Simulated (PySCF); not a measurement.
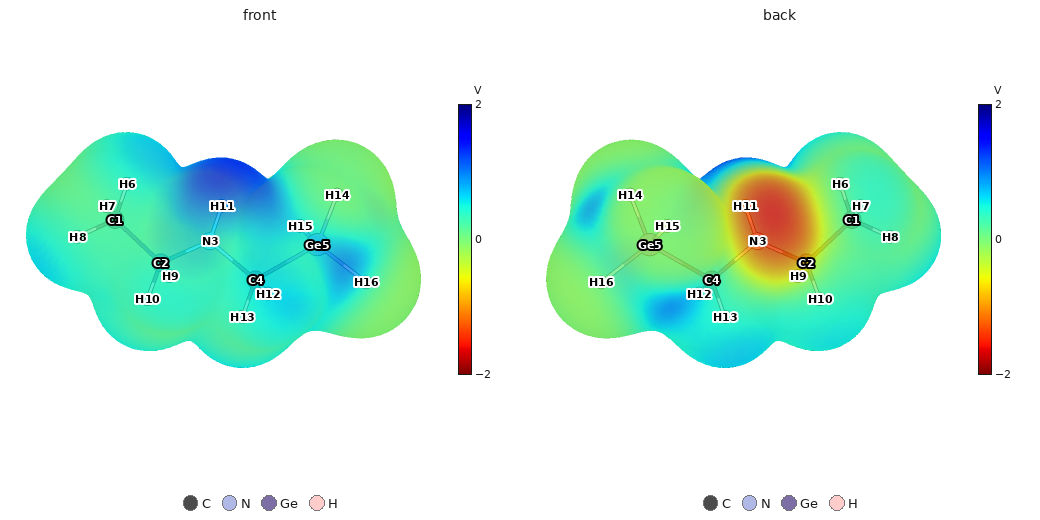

Figure. C₃H₁₁GeN (SMILES CCN[CH2][GeH3]). The electrostatic potential painted on the density surface at 0.002 e/bohr³, seen from the front and from behind; the colour scale runs from red (negative) to blue (positive).

Geometry: GFN2-xTB.

The calculation used B3LYP/def2-SVPD, SCF density, gas phase in PySCF.

| atom | x (Å) | y (Å) | z (Å) |
| --- | --- | --- | --- |
| C | -2.4912 | 0.3931 | -0.4698 |
| C | -1.2466 | -0.4656 | -0.6392 |
| N | -0.0978 | 0.1839 | -0.0348 |
| C | 1.1226 | -0.5880 | -0.1373 |
| Ge | 2.5762 | 0.4563 | 0.6899 |
| H | -2.7462 | 0.4933 | 0.5833 |
| H | -2.3115 | 1.3843 | -0.8770 |
| H | -3.3337 | -0.0557 | -0.9893 |
| H | -1.4229 | -1.4709 | -0.2137 |
| H | -1.0273 | -0.5925 | -1.7043 |
| H | -0.2998 | 0.3615 | 0.9470 |
| H | 1.0369 | -1.5937 | 0.3099 |
| H | 1.3419 | -0.7366 | -1.1987 |
| H | 2.3137 | 0.6439 | 2.1518 |
| H | 2.6711 | 1.8123 | 0.0814 |
| H | 3.9071 | -0.2164 | 0.5665 |

**Which sites attract a positive test charge, and which a negative one?**

A positive charge is drawn to the negative regions and a negative charge to the positive ones. The most negative region (about −1.5 V, or −35 kcal/mol for a unit charge) lies over N3, the most positive (about +1.3 V, or +30 kcal/mol for a unit charge) over H11. N3 is a likely acceptor of a hydrogen bond.

**What dipole moment does the calculation give?**

Its dipole moment is 1.28 D.

Cost: the TDDFT B3LYP/def2-SVPD run behind this (16 atoms in its input) needed 64 s of wall time on one thread of Arm Neoverse N1, with a peak memory of 0.87 GiB. The host was shared with other jobs, which can slow a run.
